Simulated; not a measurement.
# A thicker film of CaO (110) from five thinner ones

In a field along its normal an insulating film takes a dipole p. Written as a length, p/(ε₀AE), it should grow by 1 − 1/ε for each ångström added.

How it was computed: unnamed code, plane waves with PAW datasets (the program's set soft_2), PBEsol; rocksalt films relaxed at a bulk in-plane lattice constant near the measured one, then held in weak fields of both signs with a dipole correction (A is the cell's area, E the outer field).

| run | distance between the outer atoms (Å) | p/(ε₀AE) (Å) |
| --- | --- | --- |
| 5 units | 6.487 | 7.355 |
| 6 units | 8.166 | 8.505 |
| 8 units | 11.520 | 11.006 |
| 9 units | 13.195 | 12.255 |
| 12 units | 18.227 | 15.973 |
| 16 units | 24.934 | ? |

**Question.** What value belongs in the row marked “?”, and how far can the other rows tell?

A least-squares line through the 5 rows shown has slope 0.7369 and intercept 2.5304; no row lies more than 0.044 Å off it. That slope means ε = 1/(1 − 0.7369) = 3.80. At 24.934 it gives 0.7369 × 24.934 + 2.5304 = 20.904 Å, beyond the rows fitted. Rounding and scatter of the rows alone allow about ±0.101 Å there.

The run itself gives 20.933 Å: a miss of +0.029 Å, or 0.1 % of the value. The length is met to within 1 %, though ε is more sensitive than the length: the two thickest films give ε = 3.84.

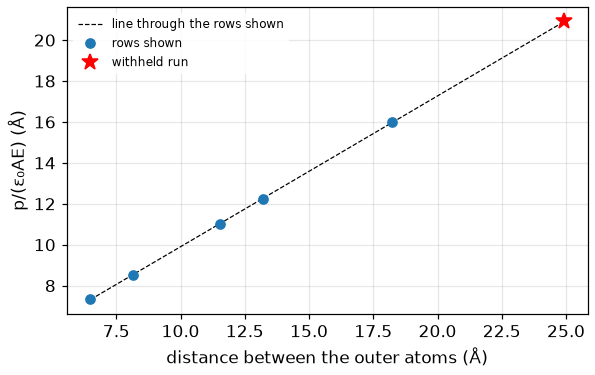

The fit and the withheld run.

Caveats: This is the electronic response alone. A unit is one step of the cut along the normal (a plane, a pair of planes or a cell), and the layers relax along it, away from their bulk spacing where the functional's lattice constant differs from the one held.

Measured cost of this study's runs, whether or not they are used above (PBEsol, CaO, k-mesh 8×6×1, cutoff 420 eV), all on 4 threads of Arm Neoverse V1, shared host:

| run | atoms | runs | wall time |
| --- | --- | --- | --- |
| relaxation of atoms | 10 | 3 | 49 to 58 s each |
| SCF | 10 | 3 | 15 to 19 s each |
| relaxation of atoms | 12 | 1 | 75 s |
| SCF | 12 | 3 | 20 to 25 s each |
| relaxation of atoms | 16 | 3 | 88 s to 2.4 min each |
| SCF | 16 | 3 | 35 to 42 s each |
| relaxation of atoms | 18 | 1 | 2.6 min |
| SCF | 18 | 3 | 44 to 53 s each |
| relaxation of atoms | 24 | 3 | 3.6 to 4.8 min each |
| SCF | 24 | 3 | 81 to 98 s each |
| relaxation of atoms | 32 | 1 | 8.9 min |
| SCF and DOS | 32 | 1 | 2.4 min |
| SCF | 32 | 2 | 2.8 min each |
